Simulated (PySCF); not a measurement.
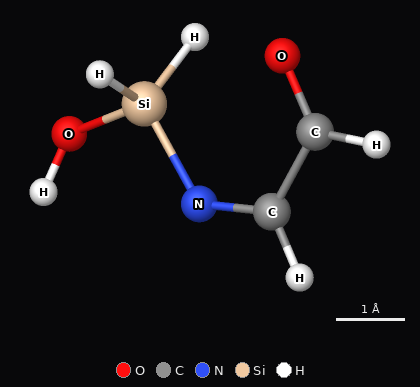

Figure 1. The input geometry (ball-and-stick view, seen at a tilt).

Geometry relaxation, with input and output: C₂H₅NO₂Si

System: C₂H₅NO₂Si.
Method: PBE0-D3(BJ)/def2-SVP geometry optimisation, gas phase (PySCF 2.14.0).

**The input**
```
{"job": {"xc": "PBE0", "basis": "def2-SVP", "d3": "d3bj", "grid": 1, "shake": 0.01, "kind": "geom"}, "charge": 0, "multiplicity": 1}
O     -1.187550    -1.474180     0.743990
C     -1.840530    -0.562760     0.224900
C     -1.196180     0.701100    -0.206740
N      0.092410     0.876520    -0.089590
Si     1.203730    -0.281480     0.557790
O      2.653090     0.395220     0.252140
H     -2.913530    -0.630960     0.059430
H     -1.791280     1.497570    -0.610440
H      1.286150    -1.532880    -0.120340
H      0.967840    -0.347350     2.017890
H      2.763960     1.333370     0.235140
```

The first line tells a small driver script what to run in PySCF; the rest is the geometry in Å.

Hardware: 1 CPU thread, shared host.

Command:
```bash
OMP_NUM_THREADS=1 python <driver script> task.json out
```

**Output**
```
step   0  E = -573.18199487  max force = 0.068384
step   1  E = -573.19040872  max force = 0.006050
step   2  E = -573.19080178  max force = 0.004948
step   3  E = -573.19121417  max force = 0.004139
step   4  E = -573.19136681  max force = 0.002639
step   5  E = -573.19147316  max force = 0.002767
step   6  E = -573.19135883  max force = 0.003162
step   7  E = -573.19152140  max force = 0.000438
step   8  E = -573.19155695  max force = 0.000402
step   9  E = -573.19157072  max force = 0.000415
optimisation converged
```

**Trajectory as extended XYZ (Å, eV, eV/Å), 10 frames, from step=0 to step=9**
```
11
Properties=species:S:1:pos:R:3:forces:R:3 step=0 energy=-15597.07652
O    -1.1876   -1.4742    0.7440   -1.1630   1.6889  -0.9233
C    -1.8405   -0.5628    0.2249    1.5717  -1.4274   0.8745
C    -1.1962    0.7011   -0.2067    3.5164  -0.1498   0.5959
N     0.0924    0.8765   -0.0896   -3.5019   0.2260  -0.6311
Si    1.2037   -0.2815    0.5578    0.2661   0.2307   0.9253
O     2.6531    0.3952    0.2521    1.2239  -0.4979  -0.2190
H    -2.9135   -0.6310    0.0594   -0.8494  -0.2995  -0.0138
H    -1.7913    1.4976   -0.6104   -0.7946   0.6733  -0.3833
H     1.2861   -1.5329   -0.1203   -0.1029  -1.1553  -0.5305
H     0.9678   -0.3473    2.0179   -0.1320  -0.1103   0.2455
H     2.7640    1.3334    0.2351   -0.0344   0.8212   0.0598
11
Properties=species:S:1:pos:R:3:forces:R:3 step=1 energy=-15597.30547
O    -1.3546   -1.3477    0.8944    0.1829  -0.1795  -0.1883
C    -1.8833   -0.5448    0.1697   -0.2979   0.2037   0.3111
C    -1.1435    0.6799   -0.3029    0.1295   0.2048  -0.0149
N     0.0913    0.8565   -0.0997   -0.1584  -0.1905  -0.0478
Si    1.2548   -0.2819    0.6220   -0.0231   0.2057  -0.0698
O     2.7437    0.3946    0.3338    0.0904   0.0130  -0.0254
H    -2.9697   -0.6300   -0.0934    0.1557  -0.0028  -0.1058
H    -1.7558    1.4668   -0.7937    0.0365  -0.1287   0.0097
H     1.2731   -1.5849   -0.0882   -0.0328  -0.0440   0.0405
H     0.9802   -0.3903    2.0790   -0.0008   0.0251   0.0557
H     2.8006    1.3561    0.3418   -0.0819  -0.1068   0.0349
11
Properties=species:S:1:pos:R:3:forces:R:3 step=2 energy=-15597.31617
O    -1.2248   -1.4062    0.7361   -0.0868   0.0149   0.0878
C    -1.8379   -0.5528    0.1467   -0.2244   0.0480  -0.1206
C    -1.1587    0.7227   -0.2774    0.0037  -0.0898   0.2303
N     0.0776    0.8825   -0.0903    0.1106   0.2022   0.0398
Si    1.2185   -0.2600    0.6549   -0.0344  -0.1650  -0.2544
O     2.7278    0.3375    0.3085    0.0606   0.0171  -0.0115
H    -2.9193   -0.6741   -0.1084    0.0390  -0.0308   0.0203
H    -1.7949    1.5141   -0.7216    0.0594  -0.0685  -0.0696
H     1.1663   -1.5996    0.0163    0.1595   0.0075   0.0258
H     0.9710   -0.2844    2.1233   -0.0635   0.0455   0.0183
H     2.8111    1.2947    0.2746   -0.0237   0.0190   0.0338
11
Properties=species:S:1:pos:R:3:forces:R:3 step=3 energy=-15597.32739
O    -1.3183   -1.4341    0.7428   -0.0111   0.0258   0.0362
C    -1.8840   -0.5542    0.1448    0.1059  -0.0664  -0.0176
C    -1.1513    0.6972   -0.2651   -0.0552   0.1789   0.0763
N     0.0861    0.8636   -0.0826   -0.0211  -0.1063   0.1196
Si    1.2499   -0.2614    0.6543   -0.0266  -0.0480  -0.2128
O     2.7464    0.3654    0.3022    0.0422  -0.0201  -0.0143
H    -2.9636   -0.6336   -0.1301    0.0099   0.0267   0.0060
H    -1.7709    1.4970   -0.7156   -0.0036  -0.0274  -0.0782
H     1.2269   -1.6033    0.0194    0.0588  -0.0070   0.0432
H     1.0074   -0.2863    2.1242   -0.0731   0.0198   0.0081
H     2.8084    1.3241    0.2683   -0.0260   0.0239   0.0337
11
Properties=species:S:1:pos:R:3:forces:R:3 step=4 energy=-15597.33155
O    -1.2956   -1.3874    0.8095    0.0520   0.0219  -0.0612
C    -1.8676   -0.5378    0.1747   -0.1325  -0.0073  -0.0709
C    -1.1534    0.7080   -0.2806    0.0915  -0.1117   0.1357
N     0.0850    0.8608   -0.0965    0.0547   0.0382  -0.1256
Si    1.2431   -0.2794    0.6224   -0.0675   0.0639   0.1083
O     2.7414    0.3712    0.3236    0.0335  -0.0325  -0.0538
H    -2.9454   -0.6375   -0.0973   -0.0313  -0.0040   0.0321
H    -1.7714    1.4885   -0.7652    0.0084   0.0060   0.0104
H     1.2561   -1.6108   -0.0330   -0.0105   0.0020  -0.0053
H     0.9577   -0.3328    2.0852    0.0187   0.0050   0.0026
H     2.7871    1.3316    0.3198   -0.0169   0.0184   0.0276
11
Properties=species:S:1:pos:R:3:forces:R:3 step=5 energy=-15597.33444
O    -1.2854   -1.4012    0.7657   -0.0848  -0.1151   0.0124
C    -1.8758   -0.5438    0.1593    0.1423   0.0593   0.0388
C    -1.1527    0.7060   -0.2703   -0.0609   0.0492  -0.0703
N     0.0869    0.8585   -0.0965    0.0084  -0.0049  -0.0203
Si    1.2444   -0.2756    0.6302   -0.0512   0.0001   0.0338
O     2.7432    0.3676    0.3173    0.0265  -0.0119  -0.0396
H    -2.9592   -0.6341   -0.0943    0.0095  -0.0181   0.0138
H    -1.7693    1.4931   -0.7459    0.0043   0.0252   0.0064
H     1.2532   -1.6155   -0.0075    0.0163   0.0022  -0.0008
H     0.9634   -0.3088    2.0946   -0.0042   0.0003   0.0005
H     2.7883    1.3281    0.3102   -0.0060   0.0137   0.0253
11
Properties=species:S:1:pos:R:3:forces:R:3 step=6 energy=-15597.33133
O    -1.3178   -1.4534    0.7236    0.1274   0.1626  -0.0185
C    -1.8752   -0.5521    0.1499   -0.1585  -0.0656   0.0301
C    -1.1490    0.7022   -0.2650    0.0058  -0.0352   0.0010
N     0.0917    0.8563   -0.1023    0.0184  -0.0299   0.0844
Si    1.2488   -0.2683    0.6376    0.0584  -0.0472  -0.0676
O     2.7474    0.3695    0.3098    0.0055   0.0061  -0.0151
H    -2.9639   -0.6111   -0.0903   -0.0168   0.0319  -0.0382
H    -1.7675    1.4980   -0.7240   -0.0232  -0.0250  -0.0074
H     1.2588   -1.6167    0.0184    0.0200   0.0021   0.0131
H     0.9723   -0.2804    2.1033   -0.0412  -0.0025  -0.0051
H     2.7912    1.3304    0.3017    0.0042   0.0028   0.0233
11
Properties=species:S:1:pos:R:3:forces:R:3 step=7 energy=-15597.33575
O    -1.2969   -1.4284    0.7381    0.0162   0.0215   0.0055
C    -1.8750   -0.5464    0.1554   -0.0202  -0.0019   0.0180
C    -1.1513    0.7045   -0.2710    0.0088   0.0013  -0.0104
N     0.0900    0.8545   -0.1052   -0.0134  -0.0052   0.0201
Si    1.2463   -0.2738    0.6316    0.0062  -0.0217  -0.0222
O     2.7456    0.3687    0.3156    0.0036   0.0041  -0.0207
H    -2.9636   -0.6183   -0.0820   -0.0003   0.0033  -0.0102
H    -1.7694    1.4974   -0.7355   -0.0006  -0.0040  -0.0024
H     1.2632   -1.6190    0.0058    0.0145   0.0014   0.0025
H     0.9601   -0.2945    2.0955   -0.0183  -0.0011  -0.0027
H     2.7879    1.3297    0.3143    0.0035   0.0022   0.0225
11
Properties=species:S:1:pos:R:3:forces:R:3 step=8 energy=-15597.33672
O    -1.2911   -1.4161    0.7515   -0.0042  -0.0057   0.0039
C    -1.8745   -0.5413    0.1634    0.0053  -0.0021  -0.0159
C    -1.1506    0.7040   -0.2786   -0.0155   0.0067   0.0163
N     0.0907    0.8523   -0.1133    0.0117   0.0011  -0.0200
Si    1.2452   -0.2777    0.6236   -0.0041  -0.0043   0.0175
O     2.7452    0.3703    0.3216   -0.0027   0.0003  -0.0207
H    -2.9639   -0.6166   -0.0695   -0.0001   0.0021   0.0066
H    -1.7681    1.4949   -0.7470   -0.0006  -0.0005  -0.0041
H     1.2706   -1.6191   -0.0097    0.0041   0.0018  -0.0037
H     0.9473   -0.3077    2.0851    0.0009   0.0011   0.0001
H     2.7861    1.3314    0.3355    0.0052  -0.0004   0.0199
11
Properties=species:S:1:pos:R:3:forces:R:3 step=9 energy=-15597.33709
O    -1.2897   -1.4130    0.7536   -0.0050  -0.0135  -0.0062
C    -1.8748   -0.5393    0.1652    0.0035   0.0113   0.0046
C    -1.1507    0.7039   -0.2826    0.0006  -0.0021   0.0079
N     0.0914    0.8507   -0.1201   -0.0040   0.0030  -0.0214
Si    1.2446   -0.2793    0.6193   -0.0024   0.0003   0.0196
O     2.7456    0.3703    0.3243   -0.0086   0.0015  -0.0178
H    -2.9659   -0.6122   -0.0597    0.0022  -0.0021   0.0001
H    -1.7682    1.4938   -0.7528    0.0023   0.0003  -0.0003
H     1.2749   -1.6188   -0.0175   -0.0003   0.0013  -0.0044
H     0.9415   -0.3128    2.0797    0.0042   0.0030   0.0005
H     2.7882    1.3310    0.3532    0.0076  -0.0030   0.0174
```

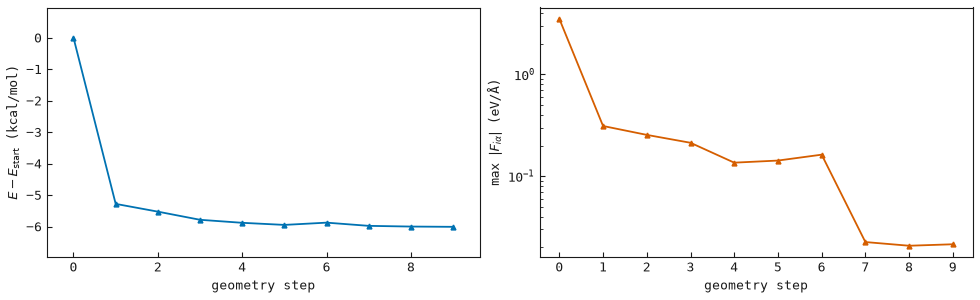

Figure 2. Progress of the relaxation, step by step (steps are counted from 0).

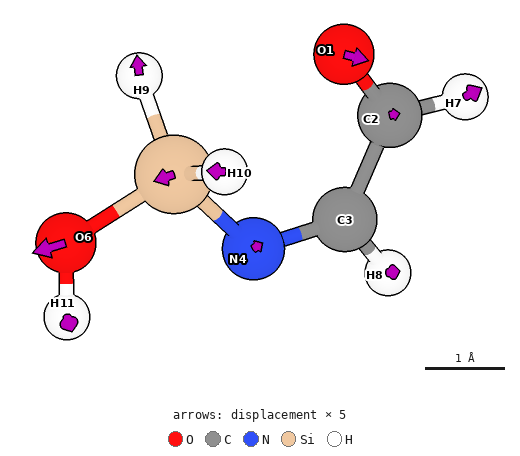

Figure 3. The starting structure with the displacements as pink arrows, magnified 5 times (ball-and-stick view, seen at a tilt). The two geometries are laid on each other by the best rigid fit. O6 moves most after the best rigid fit: 0.092 Å. Largest moves by element: O 0.092 Å, H 0.062 Å, Si 0.059 Å, N 0.032 Å, C 0.030 Å. Among the contacts that change: Si5–H9 1.426 → 1.484 Å, N4–Si5 1.731 → 1.776 Å, C3–N4 1.306 → 1.261 Å, C3–H8 1.073 → 1.107 Å. Among the angles that change: Si5–O6–H11 121.4° → 115.1°, C2–C3–H8 120.1° → 116.5°, C3–N4–Si5 125.3° → 128.3°. After 9 geometry steps the energy has fallen by 6.01 kcal/mol. Largest force component: 3.5 eV/Å at the start, 0.021 eV/Å at the end. (Atoms are counted from 1 in the order of the input.)

**Summary**

```json
{"quantity": "outcome", "value": "converged"}
{"quantity": "total energy", "value": "−573.191571 hartree"}
{"quantity": "dipole moment", "value": "3.27 D"}
{"quantity": "point group", "value": "C1"}
{"quantity": "wall time", "value": "50 s"}
{"quantity": "peak memory", "value": "0.47 GiB"}
```

Hardware used: one thread of Arm Neoverse V1. The machine was shared with other jobs.
